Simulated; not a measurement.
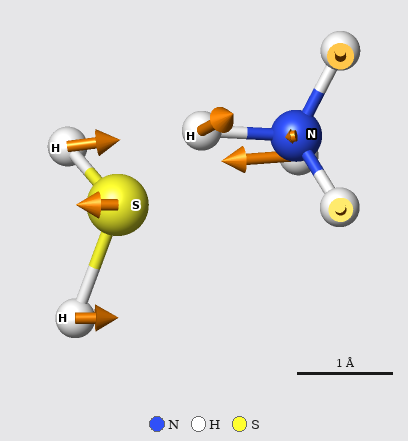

This is a relaxation of NH₆S (charge +1). The starting structure is drawn; orange arrows show the displacements, at their true length. The two geometries are superimposed by the best rigid fit.

A ball-and-stick model, seen from a free direction.

The run prepares the start of a later molecular dynamics calculation, from a guessed geometry.

Theory: RKS B3LYP-D4/def2-SVP. Settings: no spin polarisation; force threshold 0.02 eV/Å; at most 40 steps.

### What happened in the run?

An H atom moves most after the best rigid fit: 0.84 Å. By element the largest moves are H 0.84 Å, S 0.45 Å, N 0.12 Å. Some distances before and after: H–N 1.037 → 1.074 Å, H–S 1.319 → 1.355 Å. Among the angles between lasting bonds that change: H–N–H 106.8° → 109.2°. The energy falls by 0.287 eV in 8 accepted moves (9 points after the start). The largest force component goes from 0.98 to 0.0066 eV/Å. The line search rejected the trial step at point 2 of the run, counted from 0.

Limits of the set-up: the start holds two separate molecules, 2.4 Å apart at their closest, whose relative position is a soft coordinate.

Cost: the B3LYP-D4/def2-SVP relaxation behind this (8 atoms in its input) took 19 s of wall time on one thread of Arm Neoverse N1, with a peak memory of 0.1 GiB. Launch command: `dft run input.yaml --threads 1 --pin off --max-ram 2048MiB --backend cpu --events-out ev --progress --plain --runs-dir out`. The host was shared, so the time is rough. The program was a development build.
